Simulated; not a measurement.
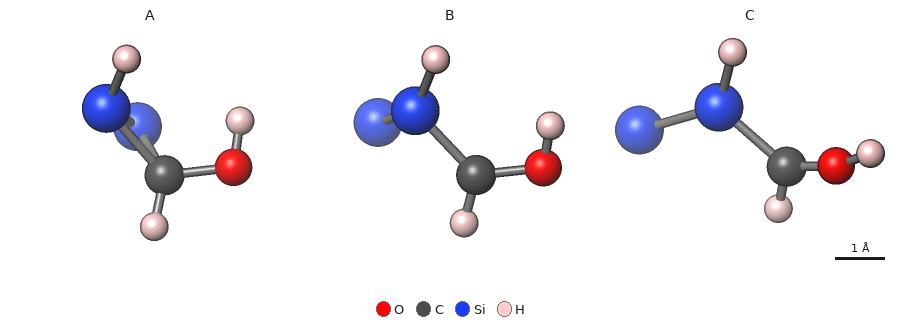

3 geometries from one relaxation of CH$_{3}$OSi$_{2}$ (charge −1), in shuffled order. Style: ball-and-stick. Shown at a tilt.



Computed with RKS PBE-D4/def2-SVPD. (force threshold 0.03 eV/Å; at most 250 steps)

Order the frames from highest to lowest energy.

Answer. C, B, A. They are steps 0, 7, 16, at +2.896 eV, +0.781 eV relative to the last. The largest move after the best rigid fit is that of a Si atom, 2.06 Å. By element the largest moves are Si 2.06 Å, H 1.54 Å, O 0.54 Å, C 0.49 Å. Among the contacts that change: C–Si 3.475 → 2.044 Å, C–O 1.225 → 1.452 Å, Si–Si 2.200 → 2.242 Å, H–Si 1.504 → 1.538 Å. Among the angles between lasting bonds that change: C–O–H 163.8° → 104.0°, C–Si–Si 116.7° → 58.5°, Si–C–H 111.8° → 123.7°. The energy falls by 2.896 eV in 16 geometry steps. Largest force component: 6.3 eV/Å at the start, 0.028 eV/Å at the end.

Run time: the run behind this (7 atoms in its input) took 25 s of wall time on 2 threads of Intel Xeon 6975P-C. Command: `dft run in.yaml --threads 2 --pin off --events-out ev --progress --plain --max-ram 4352MiB`. The host was shared, so the time is rough. The program was a development build.
